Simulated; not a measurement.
# PtSe2 monolayer (1T): phonons and vibrational spectra, part 2 of 2

Wanted: vibrations and spectra of PtSe2 monolayer (1T); the cell is already relaxed. After the zone centre comes a 3×3×1 q mesh on a 9×9×1 k mesh.

DFT PBE, scalar-relativistic, plane waves, PAW.

So far. Step 2 (Zone-centre response): Before it was imposed, the acoustic sum rule was missed by 5.1e-5 eV/Å² and the charge sum rule by 0.0019 e. Small misses are needed for a sound result but don't prove that mesh and cutoff are converged. The lowest optical mode is real, 170 cm⁻¹.

### 3. Phonons on a q mesh

Stability and thermal properties need the whole zone. Linear response on a 3×3×1 q mesh gives force constants as far as a supercell of that size would, and the tensors from the zone-centre run are typed in so that the long-range dipole term is interpolated apart.

Contents of input.yaml:

```yaml
crystal:
  lattice:
    - [3.7480536492, 0.0, 0.0]
    - [-1.8740268246, 3.245909675, 0.0]
    - [0.0, 0.0, 29.9272]
  atoms:
    - { symbol: Pt, position: [0.0, 0.0, 0.3341441899] }
    - { symbol: Se, position: [0.3333333333, 0.6666666667, 0.3778557833] }
    - { symbol: Se, position: [0.6666666667, 0.3333333333, 0.2904325965] }
  periodic: [true, true, false]
kpoints:
  mp_grid: { grid: [9, 9, 1] }
hamiltonian:
  xc: pbe
scf:
  occupations: { method: fixed }
output:
  eigenvalues: true
phonons:
  method: dfpt
  qmesh: [3, 3, 1]
  temperatures: { t_max: 1000, t_step: 50 }
  qpath:
    path:
      - [0.0, 0.0, 0.0]
      - [0.5, 0.0, 0.0]
      - [0.33333333, 0.33333333, 0.0]
      - [0.0, 0.0, 0.0]
    npoints: 10
  isolated: true
  non_analytic_term:
    high_frequency_dielectric_tensor: [[4.2936, 0.0, 0.0], [0.0, 4.2936, 0.0], [0.0, 0.0, 1.1633]]
    born_effective_charges:
      - { species: Pt, tensor: [[2.2868, 0.0, 0.0], [0.0, 2.2868, 0.0], [0.0, 0.0, -0.0128]] }
      - { species: Se, tensor: [[-1.1434, 0.0, 0.0], [0.0, -1.1434, 0.0], [0.0, 0.0, 0.0064]] }
      - { species: Se, tensor: [[-1.1434, 0.0, 0.0], [0.0, -1.1434, 0.0], [0.0, 0.0, 0.0064]] }
    source: "zone-centre run at this cell"
```

The run is started by

```sh
dft run input.yaml --threads 8 --pin off --max-ram 14336MiB --backend cpu --events-out ev --progress --plain --runs-dir out
```

Numbers of over 12 decimals in the logs are rounded to 6 here.

The log of the run:

```text
Warning: phonons: the dynamical matrix that this run interpolates holds no multipole term above the dipole-dipole one, and a site of this crystal is no centre of inversion, so its interpolated transverse optical and acoustic branches and sound speeds can stay off near Gamma, and the density of states and the thermodynamics with them. What a run solves at a wave vector of phonons.qpoints, Gamma apart, where the deck admits one, is free of this, and under fd what a larger phonons.supercell samples
[...]
Crystal: 3 atoms, lattice volume = 364.090 Å³
Basis set: ecut = 420 eV, 7133 PW (Γ), exchange–correlation on 54×54×432 points (8 copies of the dense FFT grid, shifted against one another)
Bands: 30, of which v1, the nominal top of the filled ones, is band 25 counted from 1 (24 counted from 0)
Symmetry: 12 space group operations
k-points: 12 of 81 (irreducible under 6 space group operations, time reversal used)
[...]
SCF iter   1: F=—  HF=-23462.364685 eV  |F-HF|=—  |Δ(HF+E_count)|=         —  Δρ=1.30e-3  dr2=6.15e-3  ethr=1.77e-3  ⟨swp⟩=6.6  Hψ=1587  notcnv=0  defer=36
[...]
SCF iter   9: F=-23462.359460 eV  HF=-23462.359460 eV  |F-HF|=2.29e-10  |Δ(HF+E_count)|=  6.73e-10  Δρ=3.20e-8  dr2=4.04e-12  ethr=1.00e-12  ⟨swp⟩=24.7  Hψ=3439  notcnv=0
SCF 1 converged in 9 iterations: F = -23462.359460 eV  dr2 = 4.04e-12
[...]
NSCF: frozen V_eff on 12 k-points
[...]
DFPT response loops at q = (0, 0, 0) (fractional): preconditioner auto → none (the input reference at scf.mixing.eps_inf says where Resta's filter doesn't serve); β = 0.50; Broyden in place of MSR1
[...]
SCF converged after 9 iterations
Free energy (F): -23462.359460 eV
[...]
Internal energy: -23462.359460 eV  (E = F + TS)
E sigma→0 (E₀):  -23462.359460 eV
Fermi energy:    -5.731211 eV
[...]
--- Band table (eV; the first three rows and the last of 12) ---
  k-point 0: bands = [... 21 lower, -6.9136, -6.2772, -5.7312, -5.7312, -2.7746, -2.7746, -1.2053 (-1.2053°), -0.4559, ... 1 higher]
  k-point 1: bands = [... 21 lower, -7.3255, -6.0633, -5.7953, -5.7377, -3.5332, -2.9519, -0.7693 (-0.7695°), -0.2487, ... 1 higher]
  k-point 2: bands = [... 21 lower, -7.8215, -6.1104, -5.9632, -5.8520, -4.3401, -3.1573, -0.0606 (-0.0611°), 0.0846, ... 1 higher]
  k-point 11: bands = [... 21 lower, -8.1820, -7.8862, -6.6650, -6.6650, -3.9112, -3.9112, 0.3776, 2.4487, ... 1 higher]
  ° read free of the cell's end (the report's vacuum.weakly_bound_levels)
--- Phonons (Γ-DFPT): 6 representative perturbations + reference (Σ response iterations 29) ---
  ASR residual: 1.200e-4 → 0.000e0 eV/Å²; symmetrization residual: 2.655e-5 eV/Å²
[...]
ASR residual per site (eV/Å²): 1.20e-4 3.39e-5 3.86e-5
  Γ frequencies (cm⁻¹): 0.00 0.00 0.00 170.17 170.17 196.75 214.03 214.03 222.45
--- Phonons (arbitrary-q DFPT): 3 irreducible q on the 3×3×1 mesh ---
  q = [0.0000, 0.0000, 0.0000] (star 1, of the zone-centre solve; hermiticity 3.34e-6, symmetrization 1.88e-12, taken by the last average 7.68e-7): -0.00 -0.00 0.00 170.17 170.17 196.75 214.03 214.03 222.45
  q = [0.0000, 0.3333, 0.0000] (star 6, 9 solved perturbations on 45 of 81 k-point pairs; hermiticity 2.18e-6, symmetrization 3.05e-9, taken by the last average 5.86e-7): 55.57 78.96 120.98 171.07 183.56 198.54 206.49 207.42 212.39
  q = [0.3333, 0.3333, 0.0000] (star 2, 6 solved perturbations in 192 linear systems a pass and spin channel, the states on 45 of 81 k-point pairs; hermiticity 7.40e-7, symmetrization 1.40e-7, taken by the last average 3.84e-7): 78.43 137.44 137.44 170.47 170.47 200.25 200.25 203.65 203.79
  sum rule: each row above includes the acoustic sum rule's correction from the zone centre's row sums; it moved no ω² by more than (0.41 cm⁻¹)²
  mesh force constants: q→R imaginary residual 0.00e0; ASR residual 1.200e-4 → 0.000e0 eV/Å²; symmetrization residual 1.421e-14 eV/Å²
  interpolated dispersion: 31 rows × 9 modes
  density of states and harmonic sums: on the 21×21×1 q-mesh, interpolated from the force constants of a 3×3×1 supercell (with the dipole–dipole term of supplied tensors)
  largest difference from the sums on the solved wave vectors: F 8.31e-2 eV, S 1.04e-4 and C_V 2.11e-5 eV/K
  zero-point energy: 0.088389 eV/cell   skipped modes (ω ≤ 0): 8, of them read as no rigid motion or as one in doubt: 5 (8.163e-2 modes/cell left out, lowest -9.42 cm⁻¹)   left out of the sums: 9.83e-3 of the cell's modes: C_V's classical limit lies that fraction below 3 k_B per atom; for a crystal, a wire or a layer, F and S can be off by more, and a phonons.interpolated_qmesh denser along its periods is the remedy for the sampling
```

Run time: 2.7 min. Hardware: 8 threads of Arm Neoverse V1, shared host; peak memory 2 GiB.

This step gave:

- sum-rule residual before enforcement: 1.20e-4 eV/Å²
- lowest frequency on the path: -9.655 cm⁻¹
- highest frequency on the path or at a solved wavevector: 222.5 cm⁻¹
- lowest mode on the q mesh (acoustic modes at Γ apart): 55.57 cm⁻¹

Frequencies (cm⁻¹) solved at each irreducible wavevector; negative means imaginary. Frequencies by wavevector, by row:

| q in reciprocal lattice units | star | mode 1 | mode 2 | mode 3 | mode 4 | mode 5 | mode 6 | mode 7 | mode 8 | mode 9 |
| --- | --- | --- | --- | --- | --- | --- | --- | --- | --- | --- |
| 0 0 0 | 1 | 0 | 0 | 0 | 170.2 | 170.2 | 196.8 | 214 | 214 | 222.4 |
| 0 0.3333 0 | 6 | 55.6 | 79 | 121 | 171.1 | 183.6 | 198.5 | 206.5 | 207.4 | 212.4 |
| 0.3333 0.3333 0 | 2 | 78.4 | 137.4 | 137.4 | 170.5 | 170.5 | 200.2 | 200.2 | 203.7 | 203.8 |

Interpolated from a 3×3×1 q mesh, with the LO-TO term (at Γ the limit along the path; where Γ stands inside the path, tables give the limit on arrival). The phonon branches at the labelled points (cm⁻¹):

| point | branch 1 | branch 2 | branch 3 | branch 4 | branch 5 | branch 6 | branch 7 | branch 8 | branch 9 |
| --- | --- | --- | --- | --- | --- | --- | --- | --- | --- |
| Γ | 0 | 0 | 0 | 170 | 170 | 197 | 214 | 214 | 222 |
| M | 85 | 103 | 156 | 159 | 160 | 198 | 202 | 208 | 214 |
| K | 78 | 137 | 137 | 170 | 170 | 200 | 200 | 204 | 204 |
| Γ | 0 | 0 | 0 | 170 | 170 | 197 | 214 | 214 | 222 |

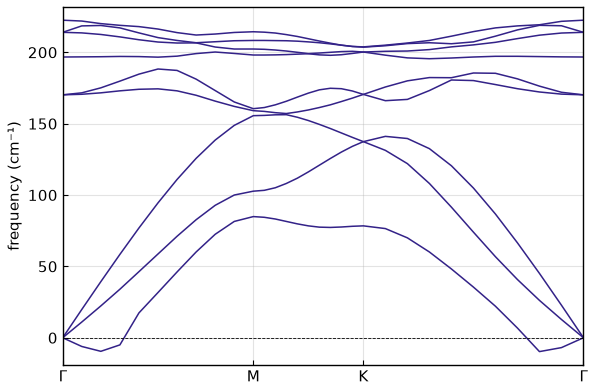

Phonon branches along the path.

The phonon density of states has structure finer than the step of the table below, so its rows give means over 10 cm⁻¹, whole bins alone (the curve runs from -9 to 223 cm⁻¹). Peaks (cm⁻¹: height): 77.0: 0.0617, 175.0: 0.140, 197.0: 0.321, 207.0: 0.384.

Tetrahedra on a 21×21×1 mesh, mean over bins of 2 cm-1. Interpolated from a 3×3×1 q mesh. Table of phonon density of states by wavenumber; means over each step:

| wavenumber (cm⁻¹) | phonon density of states (1/cm⁻¹/cell) |
| --- | --- |
| 0 | 0.00369 |
| 10 | 0.00577 |
| 20 | 0.00955 |
| 30 | 0.0125 |
| 40 | 0.0153 |
| 50 | 0.0183 |
| 60 | 0.0221 |
| 70 | 0.0303 |
| 80 | 0.0359 |
| 90 | 0.0164 |
| 100 | 0.0237 |
| 110 | 0.0209 |
| 120 | 0.0187 |
| 130 | 0.0181 |
| 140 | 0.0240 |
| 150 | 0.0176 |
| 160 | 0.0255 |
| 170 | 0.0816 |
| 180 | 0.0746 |
| 190 | 0.0211 |
| 200 | 0.163 |
| 210 | 0.194 |

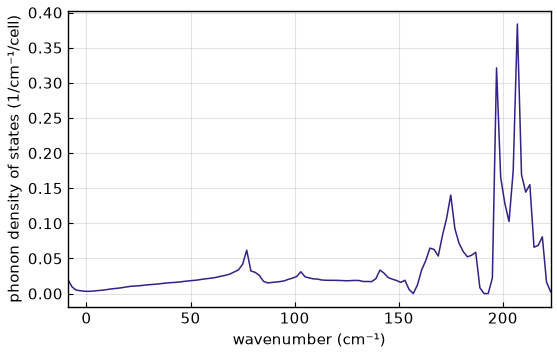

Phonon density of states, plotted against wavenumber.

The partial phonon density of states has structure finer than the step of the table below, so its rows give means over 20 cm⁻¹, whole bins alone (the curve runs from -20 to 239 cm⁻¹). Peaks (cm⁻¹: height): Pt 79.4: 0.0318, 94.1: 0.0167, 206.5: 0.0926; Se 79.4: 0.0257, 173.9: 0.110, 198.4: 0.142, 206.5: 0.159.

Phonopy on the run's constants, 17x17x1 mesh, Gaussian sigma 2.0 cm-1. Interpolated from a 3×3×1 q mesh. Table of partial phonon density of states by wavenumber; means over each step; values in 1/cm⁻¹/cell:

| wavenumber (cm⁻¹) | Pt | Se |
| --- | --- | --- |
| 0 | 0.00281 | 0.00244 |
| 20 | 0.00529 | 0.00469 |
| 40 | 0.00771 | 0.00692 |
| 60 | 0.0124 | 0.0109 |
| 80 | 0.0158 | 0.0126 |
| 100 | 0.0126 | 0.0103 |
| 120 | 0.00967 | 0.00883 |
| 140 | 0.00946 | 0.0113 |
| 160 | 0.00424 | 0.0295 |
| 180 | 0.00269 | 0.0677 |
| 200 | 0.0449 | 0.0996 |
| 220 | 0.0217 | 0.0345 |

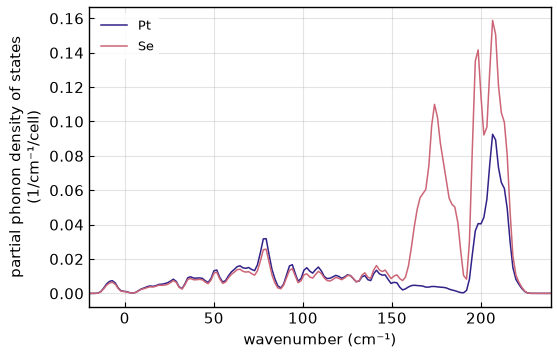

Partial phonon density of states, plotted against wavenumber.

Symmetry leaves 3 wavevectors to solve. The lowest mode among them, the acoustic zeros apart, lies at q = (0, 0.333, 0) and is real, 55.6 cm⁻¹. Between them the interpolated path dips to 10i cm⁻¹.

### 4. Another isotope

An isotope changes the mass and not the force constants, so no new electronic calculation is needed; the shifts show which modes move this element.

The same force constants with the mass of Se changed from 78.971 to 81.917 u (phonopy, no LO-TO term). Both lists are sorted by frequency; levels can cross, so a row need not hold one and the same mode. Modes under 3 cm⁻¹ are left out. Isotope shifts, by row:

| q | rank | natural mass (cm⁻¹) | changed mass (cm⁻¹) |
| --- | --- | --- | --- |
| 0 0 0 | 4 | 170.2 | 167.1 |
| 0 0 0 | 5 | 170.2 | 167.1 |
| 0 0 0 | 6 | 196.8 | 193.2 |
| 0 0 0 | 7 | 214 | 211.9 |
| 0 0 0 | 8 | 214 | 211.9 |
| 0 0 0 | 9 | 222.4 | 220.2 |
| 0 0.3333 0 | 1 | 55.57 | 55.09 |
| 0 0.3333 0 | 2 | 78.96 | 78.29 |
| 0 0.3333 0 | 3 | 121 | 119.8 |
| 0 0.3333 0 | 4 | 171.1 | 168 |
| 0 0.3333 0 | 5 | 183.6 | 180.6 |
| 0 0.3333 0 | 6 | 198.5 | 195.7 |
| 0 0.3333 0 | 7 | 206.5 | 204.4 |
| 0 0.3333 0 | 8 | 207.4 | 204.7 |
| 0 0.3333 0 | 9 | 212.4 | 210.1 |
| 0.3333 0.3333 0 | 1 | 78.42 | 77.8 |
| 0.3333 0.3333 0 | 2 | 137.4 | 136.2 |
| 0.3333 0.3333 0 | 3 | 137.4 | 136.2 |
| 0.3333 0.3333 0 | 4 | 170.5 | 167.5 |
| 0.3333 0.3333 0 | 5 | 170.5 | 167.5 |
| 0.3333 0.3333 0 | 6 | 200.2 | 198.2 |
| 0.3333 0.3333 0 | 7 | 200.2 | 198.2 |
| 0.3333 0.3333 0 | 8 | 203.7 | 200.1 |
| 0.3333 0.3333 0 | 9 | 203.8 | 201.6 |

A mode of this element alone would shift by -1.81 %. The highest zone-centre frequency without the field goes from 222.4 to 220.2 cm⁻¹ (-1.0 %). The product of the frequency ratios over all optical modes at Γ is 0.919; the product rule, (m/m′)^(3k/2) (M′/M)^(3/2) with k = 2 such atoms and M the mass of the cell, gives 0.918.

### 5. Results

```
space group (within 0.01 Å)                             : P-3m1
area per atom                                           : 4.05 Å²
gap on the k-mesh                                       : 1.39 eV
highest optical mode at the zone centre (no LO-TO term) : 222 cm⁻¹
lowest optical zone-centre mode                         : 170 cm⁻¹
largest Born charge (third of the trace)                : 1.52 e
lowest mode on the q mesh (acoustic modes at Γ apart)   : 55.6 cm⁻¹
highest frequency on the path or at a solved wavevector : 222 cm⁻¹
imaginary modes on the 3×3×1 q mesh                     : none
```

No mode is imaginary at the 3 irreducible wavevectors solved, but between them the interpolated path dips to 9.7i cm⁻¹, so stability is not settled. Without the field, the optical modes at Γ span 170 to 222 cm⁻¹. The strongest infrared line is at 214 cm⁻¹. Averaged over orientations, the strongest Raman line at 532 nm and 300 K is at 170 cm⁻¹. The tensors are the static, non-resonant ones, while 532 nm light (2.33 eV) lies above the computed gap. In a sheet or slab the interpolated bending branch near Γ is rough, since the rotational sum rule isn't imposed. Dielectric tensors refer to the cell with its vacuum. Spin-orbit coupling is left out, which can matter for the heavy elements here. The starting cell was built on a prototype and not taken from a measurement. These are harmonic frequencies at zero temperature: anharmonic shifts, linewidths and thermal expansion are left out.

[Logs are printed without paths, hosts, clocks, repeated set-up lines and the standing remarks that a program may print on its own settings, such as how far it seeks lower states.]

[Hosts, paths, dates, database ids (printed as entryN), source tags and the programs' standing remarks are cut or masked in the printed files.]
